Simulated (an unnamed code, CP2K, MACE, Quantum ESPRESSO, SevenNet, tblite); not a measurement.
# Bulk modulus of rock-salt KCl, displaced supercell (64 atoms) across programs

Aim: pressure against volume for rock-salt KCl, displaced supercell (64 atoms), with plane waves as the reference.

Results are calculated, not measured.

### 1. The cell

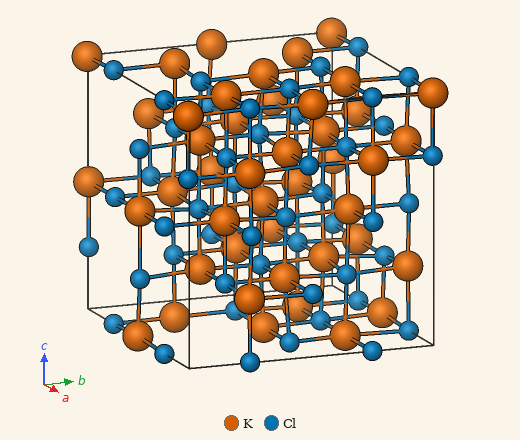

The cell (potassium orange, chlorine blue). Some periodic images of atoms are drawn too.

The cell holds 64 atoms (32 K and 32 Cl), with edges of 12.59, 12.59 and 12.59 Å. Recipe: rock-salt KCl (a = 6.293 Å), 2 x 2 x 2 conventional cells, xy shear strain +3 %; every coordinate displaced by a Gaussian of 0.07 Å.

Bonds by pair of elements; cutoffs follow the first minimum of g(r), held within bounds set by covalent radii, and pairs that aren't listed don't count as bonded:

```tsv
pair A-B	cutoff (Å)	bonds	mean length (Å)	spread (Å)	shortest (Å)	B about A	A about B
Cl-K	3.73	192	3.15	0.094	2.90	6	6
```

### 2. The reference input

Quantum ESPRESSO 7.5: Kohn-Sham DFT, PBE, SSSP efficiency 1.3.0 pseudopotentials, plane waves. Its input, pw.in, for the unchanged cell:

```
&control
  calculation = 'scf'
  pseudo_dir = './pseudo'
  outdir = './tmp'
  disk_io = 'none'
  tprnfor = .true.
  tstress = .true.
/
&system
  ibrav = 0
  nat = 64
  ntyp = 2
  ecutwfc = 45
  ecutrho = 360
  nosym = .true.
  occupations = 'smearing'
  smearing = 'fd'
  degauss = 0.003675
/
&electrons
  conv_thr = 3.2e-07
  electron_maxstep = 100
  mixing_beta = 0.4
  mixing_mode = 'plain'
  diagonalization = 'david'
/
ATOMIC_SPECIES
K 39.098 K.upf
Cl 35.450 Cl.upf
CELL_PARAMETERS angstrom
12.58600 0.18879 0.00000
0.18879 12.58600 0.00000
0.00000 0.00000 12.58600
ATOMIC_POSITIONS crystal
K 0.99699 0.99795 0.99420
Cl 0.25091 0.00164 0.99958
K 0.98620 0.25287 0.24731
Cl 0.25608 0.24485 0.25042
[... 58 atom lines left out ...]
K 0.74653 0.75795 0.49933
Cl 0.49185 0.75523 0.50240
K_POINTS gamma
```

```console
$ OMP_NUM_THREADS=1 mpirun -np 4 pw.x -in pw.in > output.txt
```

Run time: 3.2 min. Hardware: 4 MPI ranks of Arm Neoverse V1, shared host; peak memory 4.5 GiB.

It converged with an r.m.s. force component of 0.16 eV/Å and a pressure of 0.88 GPa.

### 3. The levels

Every level solves the same cells as single points. CPU time is summed over a level's finished runs, on a host shared with the other runs, so it is rough; the force column is the median over cells of the r.m.s. difference of force components from the reference.

```
                   level                      basis or training data  k-points  runs finished  CPU time  peak memory (GiB)  force difference (meV/Å)
                 QE, PBE     plane waves, SSSP efficiency, 45/360 Ry         Γ         8 of 8     1.8 h                4.9                 reference
   CP2K double zeta, PBE  DZVP-MOLOPT-SR, GTH-PBE potentials, 600 Ry         Γ         8 of 8         -                  -                        11
CP2K double zeta, PBEsol  DZVP-MOLOPT-SR, GTH-PBE potentials, 600 Ry         Γ         8 of 8         -                  -                       7.4
  CP2K double zeta, RPBE  DZVP-MOLOPT-SR, GTH-PBE potentials, 600 Ry         Γ         8 of 8         -                  -                        23
         tblite GFN1-xTB  tight binding with its own dispersion term         Γ         8 of 8         -                  -                        80
       MACE MPA-0 medium          trained on PBE(+U) plane-wave data         -         8 of 8         -                  -                        12
              SevenNet 0          trained on PBE(+U) plane-wave data         -         8 of 8         -                  -                        11
```

The reference's own r.m.s. force component runs from 132 to 192 meV/Å over these cells.

### 4. Pressure against volume

The cell is scaled evenly with fractional positions held. The unchanged volume is 31.145 Å³ an atom. Pressures in GPa:

```tsv
level	-6 %	-3 %	0	+3 %	+6 %
QE, PBE	2.36	1.56	0.88	0.31	-0.17
CP2K double zeta, PBE	2.74	1.91	1.20	0.60	0.09
CP2K double zeta, PBEsol	1.44	0.71	0.10	-0.41	-0.83
CP2K double zeta, RPBE	4.49	3.56	2.77	2.09	1.50
tblite GFN1-xTB	-1.55	-1.77	-1.96	-2.13	-2.27
MACE MPA-0 medium	2.41	1.67	1.02	0.46	-0.04
SevenNet 0	2.50	1.67	0.97	0.39	-0.09
```

Energy less that of the unchanged cell at the same level, in meV an atom:

```tsv
level	-6 %	-3 %	+3 %	+6 %
QE, PBE	20.00	7.88	-4.19	-5.28
CP2K double zeta, PBE	22.46	9.00	-5.20	-7.18
CP2K double zeta, PBEsol	8.52	2.32	0.93	4.59
CP2K double zeta, RPBE	41.82	18.41	-14.11	-24.52
tblite GFN1-xTB	-20.57	-10.88	11.92	24.75
MACE MPA-0 medium	19.61	7.80	-4.30	-5.51
SevenNet 0	19.71	7.63	-3.91	-4.74
```

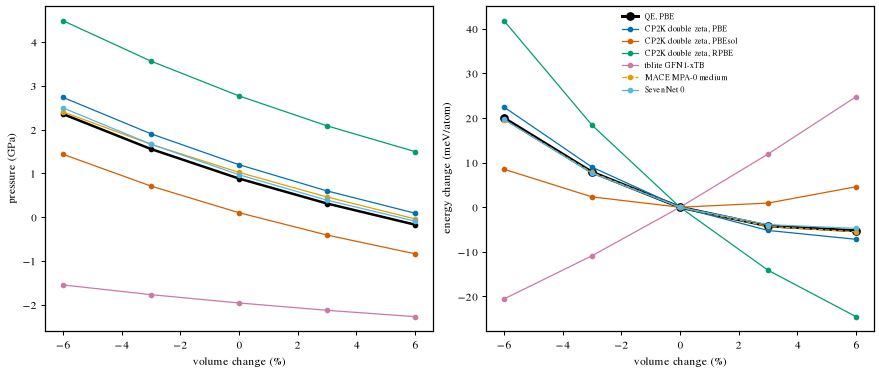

Pressure and energy against volume, by level.

### 5. Moduli

From the three volumes nearest the unchanged one: B from the slope of pressure against ln V and from the curvature of the energy, the pressure that the slope of the energy implies, and the volume change at which the printed pressure crosses zero (a dash if it doesn't within the range).

```tsv
level	B from pressures (GPa)	B from energies (GPa)	printed pressure (GPa)	pressure from energies (GPa)	zero pressure at (%)
QE, PBE	20.7	21.1	0.88	1.03	+4.9
CP2K double zeta, PBE	21.7	21.7	1.20	1.22	-
CP2K double zeta, PBEsol	18.6	18.6	0.10	0.12	+0.6
CP2K double zeta, RPBE	24.6	24.6	2.77	2.79	-
tblite GFN1-xTB	6.0	5.9	-1.96	-1.96	-
MACE MPA-0 medium	20.1	20.0	1.02	1.04	+5.8
SevenNet 0	21.3	21.3	0.97	0.99	+5.4
```

As a check by hand on the reference: from -3 to +3 % the pressure falls by 1.24 GPa while ln V grows by 0.0600, a ratio of 20.7 GPa.

### 6. Stiffness

From ±1 % strain along x and a shear of 2 % (engineering, one-sided) in xy, in the cell's Cartesian axes, in GPa:

```tsv
level	C11	C12	C13	C66
QE, PBE	48	7	7	6
CP2K double zeta, PBE	50	8	8	6
CP2K double zeta, PBEsol	45	6	6	7
CP2K double zeta, RPBE	55	9	9	6
tblite GFN1-xTB	21	-1	-1	2
MACE MPA-0 medium	43	9	9	7
SevenNet 0	48	8	8	7
```

Gap between the highest filled and the lowest empty level on the runs' k-points, in eV:

```tsv
level	-6 %	-3 %	0	+3 %	+6 %
QE, PBE	5.25	5.13	5.02	4.92	4.82
CP2K double zeta, PBE	5.24	5.12	5.00	4.89	4.79
CP2K double zeta, PBEsol	5.06	4.94	4.83	4.73	4.64
CP2K double zeta, RPBE	5.57	5.45	5.33	5.22	5.11
```

### 7. What came out

The plane-wave reference (PBE) gives a bulk modulus of 20.7 GPa from its pressures, at a volume where its pressure is 0.88 GPa; that pressure crosses zero at +4.9 %. Other programs at PBE: CP2K double zeta, PBE 21.7 GPa (+5 %); its pressure lies +0.32 GPa from the reference's. Other functionals: CP2K double zeta, PBEsol 18.6 GPa (-10 %) and CP2K double zeta, RPBE 24.6 GPa (+19 %); their pressures lie -0.78 to +1.89 GPa from the reference's.

Learned potentials: MACE MPA-0 medium 20.1 GPa (-3 %) and SevenNet 0 21.3 GPa (+3 %); their pressures lie +0.09 to +0.14 GPa from the reference's. Tight binding: tblite GFN1-xTB 6.0 GPa (-71 %); its pressure lies -2.84 GPa from the reference's. The moduli are read at one volume but at unlike pressures, and a cell under tension is as a rule softer than one under compression. Moduli from the energies run from 6 to 25 GPa, within 10 % of those from pressures. C11 is 48 GPa in the reference, and the other levels lie -57 to +16 % from it. The reference's gap falls as the cell grows, from 5.25 eV at -6 % to 4.82 eV at +6 %.

**Limits.** Atoms are held in fractional coordinates, so these moduli are upper bounds to relaxed ones. Three points at finite strain give rough moduli, at the given volume rather than at zero pressure. Pressures at a fixed plane-wave cutoff or in a small atom-centred basis hold some basis error. The reference samples only Γ, in a cell whose shortest periodic width is 13 Å. The reference isn't exact: its cutoffs and mesh weren't converged further here. The learned potentials mimic data converged in k, so the sampling error of the reference's coarse mesh counts against them here, while programs on the same mesh share it. Where levels are smeared, the DFT runs use Fermi–Dirac occupations at 580 K (0.05 eV), and energies are free energies.

[Logs are printed without paths, hosts, clocks, repeated set-up lines and the standing remarks that a program may print on its own settings, such as how far it seeks lower states.]

[Hosts, paths, dates, database ids (printed as entryN), source tags and the programs' standing remarks are cut or masked in the printed files.]
